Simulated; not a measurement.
Nudged elastic band, with input and output: CH10Si2 (part 1 of 2)

CH10Si2, computed with RKS PBE/def2-SVP.

It belongs to a series of runs on one base structure; here: band between the two ends.

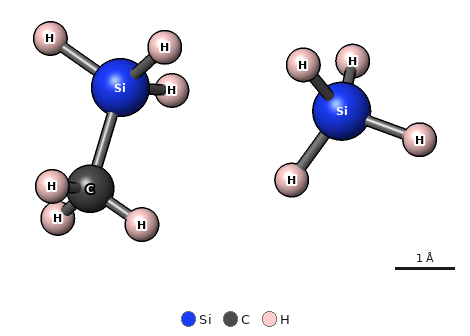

*The input geometry (ball-and-stick view, seen at a tilt).*

Bond lengths as drawn: C–H 1.11 Å, C–Si 1.89 Å and H–Si 1.50 to 1.51 Å.

Summary

```csv
quantity,value
outcome,converged
"highest image above the start",3.178 eV
"highest image above the end",3.366 eV
hardware,"2 threads of Arm Neoverse V2, 24 GiB of memory available, shared host"
wall time,3.2 min (CPU time 6.1 min)
peak memory,0.12 GiB
```

Notes

Whether the highest image is a saddle point, and of what order, was not checked.

The input
```yaml
crystal:
  periodic: [false, false, false]
  atoms:
    - { symbol: Si, position_ang: [-0.681493, 0.524842, 1.50377] }
    - { symbol: C, position_ang: [0.362846, -1.008822, 1.874994] }
    - { symbol: H, position_ang: [-2.036754, 0.138289, 0.971784] }
    - { symbol: H, position_ang: [-0.883497, 1.351433, 2.747492] }
    - { symbol: H, position_ang: [-0.007107, 1.396198, 0.474935] }
    - { symbol: H, position_ang: [0.471443, -0.85168, -1.754673] }
    - { symbol: Si, position_ang: [0.300661, 0.319859, -2.683946] }
    - { symbol: H, position_ang: [0.516223, -1.611345, 0.956298] }
    - { symbol: H, position_ang: [1.358471, -0.721592, 2.268848] }
    - { symbol: H, position_ang: [-0.134403, -1.650927, 2.630336] }
    - { symbol: H, position_ang: [0.524536, -0.138723, -4.099254] }
    - { symbol: H, position_ang: [1.301553, 1.386256, -2.339198] }
    - { symbol: H, position_ang: [-1.092478, 0.866212, -2.551487] }
basis:
  gaussian: { orbitals: def2-SVP }
hamiltonian:
  xc: pbe
neb:
  order_check: false
  images: 7
  f_tol: 0.03
  max_iterations: 60
  final_atoms:
    - { symbol: Si, position_ang: [-1.04658828, 1.50800917, 0.29219647] }
    - { symbol: C, position_ang: [1.05369009, -2.09545432, 1.28489314] }
    - { symbol: H, position_ang: [-2.03482221, 0.44687714, 0.70004126] }
    - { symbol: H, position_ang: [-1.72839908, 2.84997966, 0.35563665] }
    - { symbol: H, position_ang: [0.09887114, 1.503756, 1.26981807] }
    - { symbol: H, position_ang: [0.95033806, -1.63252212, 0.28496365] }
    - { symbol: Si, position_ang: [-0.26893106, 1.1080603, -1.89399986] }
    - { symbol: H, position_ang: [0.72661371, -3.15106073, 1.235466] }
    - { symbol: H, position_ang: [2.11175906, -2.05210872, 1.60454349] }
    - { symbol: H, position_ang: [0.42699725, -1.54678476, 2.0128101] }
    - { symbol: H, position_ang: [0.33569918, -0.26852637, -1.99902128] }
    - { symbol: H, position_ang: [0.78136055, 2.12199635, -2.26967097] }
    - { symbol: H, position_ang: [-1.40658743, 1.2077784, -2.87777773] }
  initial_path:
    images:
      - { positions_ang: [[-0.681493, 0.524842, 1.50377], [0.362846, -1.008822, 1.874994], [-2.036754, 0.138289, 0.971784], [-0.883497, 1.351433, 2.747492], [-0.007107, 1.396198, 0.474935], [0.471443, -0.85168, -1.754673], [0.300661, 0.319859, -2.683946], [0.516223, -1.611345, 0.956298], [1.358471, -0.721592, 2.268848], [-0.134403, -1.650927, 2.630336], [0.524536, -0.138723, -4.099254], [1.301553, 1.386256, -2.339198], [-1.092478, 0.866212, -2.551487]] }
      - { positions_ang: [[-0.67542006, 0.56985372, 1.30807308], [0.3989223, -1.02781363, 1.68742241], [-1.99696523, 0.10760048, 0.79714357], [-0.97308276, 1.30444006, 2.56822176], [0.10932355, 1.46387644, 0.53990028], [0.44018443, -0.76067229, -1.34978637], [0.24575502, 0.34382267, -2.45190054], [0.42800703, -1.72077877, 0.90751815], [1.41657272, -0.79722969, 1.97317324], [-0.03854162, -1.50413389, 2.51809936], [0.50921487, -0.26876487, -3.74641733], [1.24643332, 1.40583758, -2.25439783], [-1.11040256, 0.88396219, -2.49715079]] }
      - { positions_ang: [[-0.66934712, 0.61486544, 1.11237617], [0.4349986, -1.04680525, 1.49985082], [-1.95717646, 0.07691196, 0.62250314], [-1.06266851, 1.25744712, 2.38895151], [0.22575411, 1.53155488, 0.60486555], [0.40892586, -0.66966459, -0.94489973], [0.19084903, 0.36778633, -2.21985507], [0.33979105, -1.83021253, 0.8587383], [1.47467444, -0.87286739, 1.67749849], [0.05731976, -1.35734077, 2.40586272], [0.49389373, -0.39880675, -3.39358067], [1.19131363, 1.42541917, -2.16959765], [-1.12832712, 0.90171238, -2.44281458]] }
      - { positions_ang: [[-0.66327418, 0.65987717, 0.91667925], [0.4710749, -1.06579688, 1.31227923], [-1.91738769, 0.04622344, 0.44786271], [-1.15225427, 1.21045418, 2.20968127], [0.34218466, 1.59923332, 0.66983083], [0.3776673, -0.57865688, -0.5400131], [0.13594305, 0.39175, -1.98780961], [0.25157508, -1.9396463, 0.80995845], [1.53277615, -0.94850508, 1.38182373], [0.15318114, -1.21054766, 2.29362608], [0.4785726, -0.52884862, -3.040744], [1.13619395, 1.44500075, -2.08479748], [-1.14625168, 0.91946257, -2.38847837]] }
      - { positions_ang: [[-0.65720125, 0.70488889, 0.72098233], [0.5071512, -1.08478851, 1.12470764], [-1.87759892, 0.01553493, 0.27322228], [-1.24184003, 1.16346124, 2.03041103], [0.45861522, 1.66691176, 0.7347961], [0.34640873, -0.48764918, -0.13512646], [0.08103707, 0.41571367, -1.75576414], [0.16335911, -2.04908007, 0.7611786], [1.59087787, -1.02414278, 1.08614898], [0.24904251, -1.06375454, 2.18138944], [0.46325146, -0.6588905, -2.68790733], [1.08107426, 1.46458233, -1.99999731], [-1.16417625, 0.93721275, -2.33414216]] }
      - { positions_ang: [[-0.754548, 0.90566896, 0.61378587], [0.64378592, -1.33745496, 1.16475402], [-1.91690474, 0.12337048, 0.37992703], [-1.36347979, 1.58509085, 1.61171743], [0.3686792, 1.62612282, 0.86855159], [0.49739106, -0.77386741, -0.03010393], [-0.00645496, 0.58880033, -1.79032307], [0.30417276, -2.32457523, 0.87975045], [1.72109817, -1.28113426, 1.21574761], [0.2935312, -1.1845121, 2.1392446], [0.43136339, -0.56129947, -2.51568582], [1.00614584, 1.62893584, -2.06741572], [-1.22477904, 1.00485417, -2.47005105]] }
      - { positions_ang: [[-0.85189476, 1.10644903, 0.5065894], [0.78042065, -1.59012141, 1.20480039], [-1.95621057, 0.23120603, 0.48663177], [-1.48511956, 2.00672045, 1.19302384], [0.27874318, 1.58533388, 1.00230709], [0.6483734, -1.06008565, 0.0749186], [-0.093947, 0.76188699, -1.824882], [0.44498641, -2.6000704, 0.9983223], [1.85131847, -1.53812575, 1.34534623], [0.33801988, -1.30526965, 2.09709977], [0.39947532, -0.46370843, -2.34346431], [0.93121741, 1.79328934, -2.13483414], [-1.28538184, 1.07249558, -2.60595994]] }
      - { positions_ang: [[-0.94924152, 1.3072291, 0.39939293], [0.91705537, -1.84278787, 1.24484676], [-1.99551639, 0.33904158, 0.59333652], [-1.60675932, 2.42835006, 0.77433024], [0.18880716, 1.54454494, 1.13606258], [0.79935573, -1.34630389, 0.17994113], [-0.18143903, 0.93497364, -1.85944093], [0.58580006, -2.87556556, 1.11689415], [1.98153876, -1.79511723, 1.47494486], [0.38250857, -1.42602721, 2.05495493], [0.36758725, -0.3661174, -2.1712428], [0.85628898, 1.95764285, -2.20225256], [-1.34598463, 1.14013699, -2.74186884]] }
      - { positions_ang: [[-1.04658828, 1.50800917, 0.29219647], [1.05369009, -2.09545432, 1.28489314], [-2.03482221, 0.44687714, 0.70004126], [-1.72839908, 2.84997966, 0.35563665], [0.09887114, 1.503756, 1.26981807], [0.95033806, -1.63252212, 0.28496365], [-0.26893106, 1.1080603, -1.89399986], [0.72661371, -3.15106073, 1.235466], [2.11175906, -2.05210872, 1.60454349], [0.42699725, -1.54678476, 2.0128101], [0.33569918, -0.26852637, -1.99902128], [0.78136055, 2.12199635, -2.26967097], [-1.40658743, 1.2077784, -2.87777773]] }
```

Launched with:
```bash
dft run input.yaml --threads 2 --pin off --max-ram 3072MiB --backend cpu --events-out ev --progress --plain --runs-dir out
```

The program's output
```
Engine: dft, aarch64-unknown-linux-gnu
Functional definition: PBE
  parameter kappa = 0.804
  parameter beta = 0.06672455060314922
  exchange = pbe_x(kappa = kappa, mu = beta*pi^2/3)
  correlation = pbe_c(beta = beta)
1130 factors; their error is unknown
mean field evaluation 1: about -16931.8277 eV, gradient 5.0e1 eV
mean field evaluation 2: about -16923.8599 eV, gradient 6.9e1 eV
mean field evaluation 4: about -16938.5010 eV, gradient 1.3e0 eV
mean field evaluation 8: about -16938.4291 eV, gradient 1.8e-1 eV
mean field evaluation 16: about -16938.4292 eV, gradient 8.9e-6 eV
mean field -16938.42920652 eV, -622.4757920599 hartree, gradient 8.9e-6 eV, S^2 0.000000; 0 other end points of the search recorded, 0 dependent functions left out
the calculation of the forces begins
reference -16938.42924968 eV, -622.4757936459 hartree; 22, 22 occupied and 78, 78 virtual orbitals, 1130 factors
1130 factors; their error is unknown
mean field -16938.61687770 eV, -622.4826888486 hartree, gradient 7.9e-5 eV, S^2 0.000000; 0 other end points of the search recorded, 0 dependent functions left out
[... from here on the field's lines of each further geometry are left out, up to the last ...]
NEB iter   1: max|band force component| = 5.089e0 eV/Å  barrier→ = 4.6923 eV  barrier← = 4.8799 eV  Δτ_max = 0.2000 Å  (220 SCF iters)
NEB iter   2: max|band force component| = 2.389e0 eV/Å  barrier→ = 3.1915 eV  barrier← = 3.3792 eV  Δτ_max = 0.2000 Å  (185 SCF iters)
NEB iter   3: max|band force component| = 1.178e0 eV/Å  barrier→ = 3.1593 eV  barrier← = 3.3469 eV  Δτ_max = 0.2000 Å  (182 SCF iters)
NEB iter   4: max|band force component| = 1.086e0 eV/Å  barrier→ = 3.2052 eV  barrier← = 3.3929 eV  Δτ_max = 0.1194 Å  (182 SCF iters)
NEB iter   5: max|band force component| = 5.984e-1 eV/Å  barrier→ = 3.1668 eV  barrier← = 3.3545 eV  CI = image 4  Δτ_max = 0.1963 Å  (185 SCF iters)
NEB iter   6: max|band force component| = 4.410e-1 eV/Å  barrier→ = 3.3573 eV  barrier← = 3.5450 eV  CI = image 4  Δτ_max = 0.1431 Å  (187 SCF iters)
NEB iter   7: max|band force component| = 2.949e-1 eV/Å  barrier→ = 3.2706 eV  barrier← = 3.4583 eV  CI = image 4  Δτ_max = 0.1163 Å  (181 SCF iters)
NEB iter   8: max|band force component| = 1.065e-1 eV/Å  barrier→ = 3.2415 eV  barrier← = 3.4292 eV  CI = image 4  Δτ_max = 0.1722 Å  (184 SCF iters)
NEB iter   9: max|band force component| = 1.319e-1 eV/Å  barrier→ = 3.2199 eV  barrier← = 3.4076 eV  CI = image 4  Δτ_max = 0.0863 Å  (178 SCF iters)
NEB iter  10: max|band force component| = 1.247e-1 eV/Å  barrier→ = 3.2088 eV  barrier← = 3.3964 eV  CI = image 4  Δτ_max = 0.0863 Å  (183 SCF iters)
NEB iter  11: max|band force component| = 1.348e-1 eV/Å  barrier→ = 3.1986 eV  barrier← = 3.3863 eV  CI = image 4  Δτ_max = 0.0431 Å  (182 SCF iters)
NEB iter  12: max|band force component| = 1.192e-1 eV/Å  barrier→ = 3.1941 eV  barrier← = 3.3818 eV  CI = image 4  Δτ_max = 0.0432 Å  (185 SCF iters)
NEB iter  13: max|band force component| = 1.119e-1 eV/Å  barrier→ = 3.1900 eV  barrier← = 3.3777 eV  CI = image 4  Δτ_max = 0.0861 Å  (186 SCF iters)
NEB iter  14: max|band force component| = 8.284e-2 eV/Å  barrier→ = 3.1835 eV  barrier← = 3.3712 eV  CI = image 4  Δτ_max = 0.1639 Å  (180 SCF iters)
NEB iter  15: max|band force component| = 1.006e-1 eV/Å  barrier→ = 3.1795 eV  barrier← = 3.3672 eV  CI = image 4  Δτ_max = 0.0686 Å  (181 SCF iters)
NEB iter  16: max|band force component| = 6.803e-2 eV/Å  barrier→ = 3.1789 eV  barrier← = 3.3665 eV  CI = image 4  Δτ_max = 0.0476 Å  (189 SCF iters)
NEB iter  17: max|band force component| = 4.727e-2 eV/Å  barrier→ = 3.1785 eV  barrier← = 3.3662 eV  CI = image 4  Δτ_max = 0.0421 Å  (189 SCF iters)
the calculation of the forces begins
reference -16938.59607836 eV, -622.4819244869 hartree; 22, 22 occupied and 78, 78 virtual orbitals, 1130 factors
1130 factors; their error is unknown
mean field evaluation 1088: about -16918.2728 eV, gradient 7.3e1 eV
mean field -16935.25102572 eV, -622.3589960698 hartree, gradient 1.1e-5 eV, S^2 0.000000; 1 other end points of the search recorded, 0 dependent functions left out
the calculation of the forces begins
reference -16935.25106569 eV, -622.3589975386 hartree; 22, 22 occupied and 78, 78 virtual orbitals, 1130 factors
NEB iter  18: max|band force component| = 2.951e-2 eV/Å  barrier→ = 3.1782 eV  barrier← = 3.3659 eV  CI = image 4  Δτ_max = 0.0000 Å  (368 SCF iters)
```
